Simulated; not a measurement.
**Single-point calculation of SnF4 (part 1 of 2)**

System: SnF4 (I4/mmm, 5 atoms in the cell).
Method: DFT, PBE, plane waves, PAW, spin-polarised.

The structure was built on a prototype by a generator; it need not be a known phase. Figures and captions count atoms from 1; the log counts them from 0 in places.

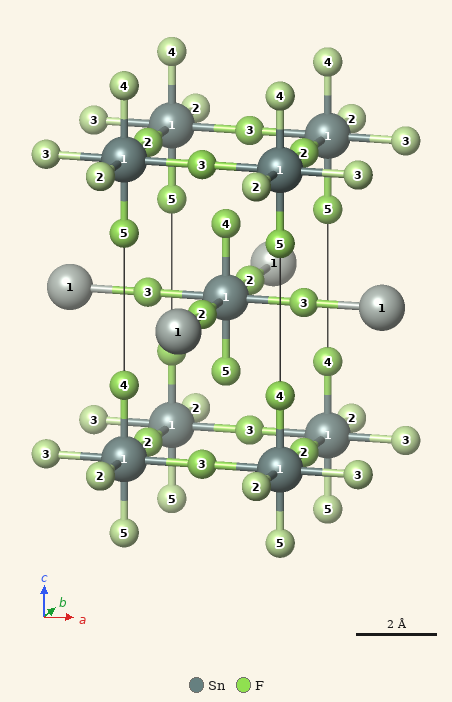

Fig. 1: The structure (ball-and-stick view of the cell 2 times as large as that of the calculation, set on its symmetry axes, seen slightly off an axis; neighbours outside the cell are drawn fainter; atoms are numbered from 1 in the order of the input). An atom can appear more than once, as a periodic image. Near neighbours in the periodic cell (some may lie outside the picture): Sn has 6 F at 1.90 to 2.05 Å; F has 2 Sn at 2.05 Å; F has 1 Sn at 1.90 Å.

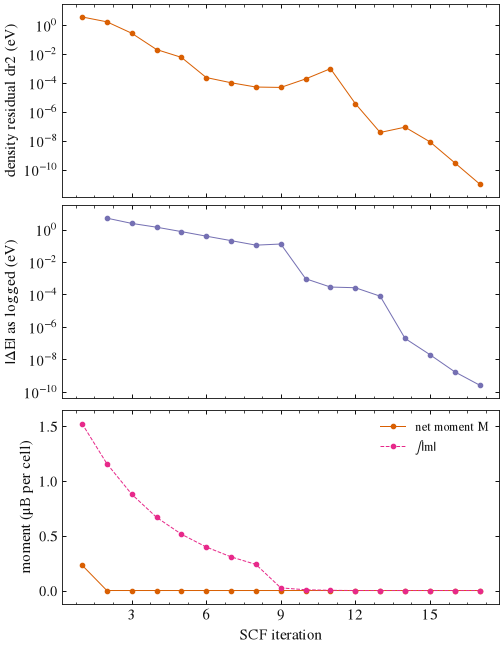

Fig. 2: Convergence of the self-consistent field: density residual dr2, size of the energy change and magnetic moment against the SCF iteration. The residual falls unevenly and jumps up by a factor of two or more 3 times on the way down. The net moment goes from 0.2 to 0.0 μB per cell, and ∫|m| falls to zero.

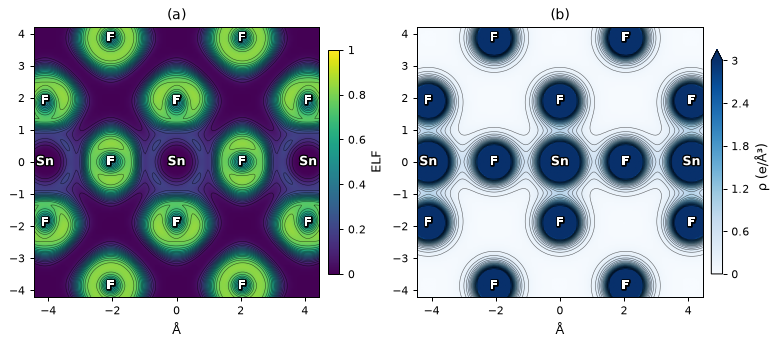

Fig. 3: (a) electron localisation function; (b) valence charge density (pseudo) on the (100) plane of the conventional cell. The section cuts through Sn and F sites. Sn–F (1.90 Å): ρ is about 0.89 e/Å³ halfway; the ELF is about 0.25 at the midpoint. Sn–F (2.05 Å): the density is about 0.58 e/Å³ at the midpoint; the ELF is about 0.15 at the midpoint. Away from the nuclei the density in this plane falls to 0.009 e/Å³ at its lowest. In a PAW calculation such maps are meaningful between the atoms, not at the nuclei.

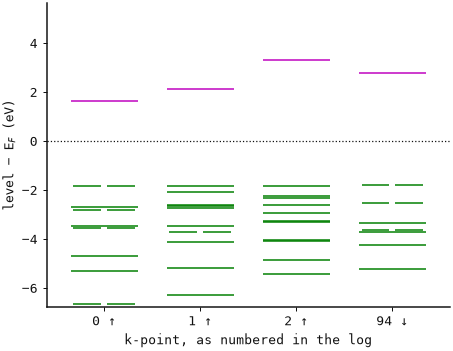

Fig. 4: Kohn–Sham levels near the Fermi level (dotted) at the few k-points that the log prints; levels within 0.02 eV of each other stand side by side. Among these points the highest filled and lowest empty levels are 3.41 eV apart; the gap on the full mesh, 3.27 eV, has an edge at a point that isn't printed.

These pictures come from the run below.

### Input
```yaml
crystal:
  lattice:
    - [-2.051435444205, 2.051435444205, 3.86347513315]
    - [2.051435444205, -2.051435444205, 3.86347513315]
    - [2.051435444205, 2.051435444205, -3.86347513315]
  atoms:
    - { symbol: Sn, position: [-3.494307210034e-19, -3.494307210034e-19, 1.031652811284e-33], spin: 3.0 }
    - { symbol: F, position: [0.5, -3.494307210034e-19, 0.5], spin: 3.0 }
    - { symbol: F, position: [-3.494307210034e-19, 0.5, 0.5], spin: 1.0 }
    - { symbol: F, position: [0.2461623058972, 0.2461623058972, -1.180648005271e-33], spin: 3.0 }
    - { symbol: F, position: [0.7538376941028, 0.7538376941028, -9.590267149569e-34], spin: 3.0 }
basis:
  ecutwfc: 420
  ecutrho_ratio: 4
  precision: f64
kpoints:
  mp_grid: { grid: [8, 8, 8] }
hamiltonian:
  xc: pbe
scf:
  occupations: { method: gaussian, width: 0.05 }
  eigensolver: { kind: davidson }
output:
  forces: true
  stress: true
  write_density: true
  write_potential: true
  elf: true
  volumetric_format: npy
magnetization:
  spin_polarized: true
```

Command:
```bash
dft run input.yaml --threads 4 --pin off --max-ram 8192MiB --backend cpu --events-out ev --progress --plain --runs-dir out
```

### The program's output
```
Engine: dft, aarch64-unknown-linux-gnu
Pseudopotentials: kind: paw
Pseudopotential: Sn, paw, valence charge 14, recommended cutoff 420 eV (normal), Sn.paw
Pseudopotential: F, paw, valence charge 7, recommended cutoff 420 eV (normal), F.paw
Functional definition: PBE
  parameter kappa = 0.804
  parameter beta = 0.06672455060314922
  exchange = pbe_x(kappa = kappa, mu = beta*pi^2/3)
  correlation = pbe_c(beta = beta)
Crystal: 5 atoms, lattice volume = 65.036 Å³
Basis set: ecut = 420 eV, 1241 PW (Γ), exchange–correlation on 72×72×72 points (8 copies of the dense FFT grid, shifted against one another)
Bands: 33, of which v1, the nominal top of the filled ones, is band 21 counted from 1 (20 counted from 0)
Symmetry: 8 space group operations
Space group: Immm (ITA 71), of the structure as read, at distance tolerance 4.0e-5 Å
Magnetic group: BNS 71.533 (UNI 631), of the structure as read, at distance tolerance 4.0e-5 Å
k-points: 95 of 512
Non-local potential: Sn, projectors of the file, l = 0: 2, l = 1: 2, l = 2: 2, l = 3: 2
Non-local potential: F, projectors of the file, l = 0: 2, l = 1: 2, l = 2: 1
PAW form: soft (Blöchl's): semilocal exchange-correlation on the pseudo side does not see the compensation charge
PAW one-centre angular grid: Sn, 590 points (default); XC on 64 Gauss nodes
PAW one-centre angular grid: F, 110 points (default); XC on 64 Gauss nodes
Initial density: superposition of atomic densities (chi_scale 0.1, normalization cell, long waves kept (reshape's long-wave potential 0.04 eV rms))
Starting moments: Σ|m| = 13 μB on 5 of 5 sites
Initial wavefunctions: pseudopotential atomic-orbital guess
Functional: x = pbe(κ = 0.804, μ = 0.2195149727645171), c = pbe(β = 0.06672455060314922)
iter 1 solved again at ethr=8.92e-3 eV; its pass at ethr=1.00e-1 eV (dr2=3.75e0 eV) is discarded
```

Run time: the run behind this (5 atoms in its input) needed 16 s on 4 threads of Arm Neoverse V1, with a peak memory of 0.51 GiB. The host was shared, and the program was a development build.
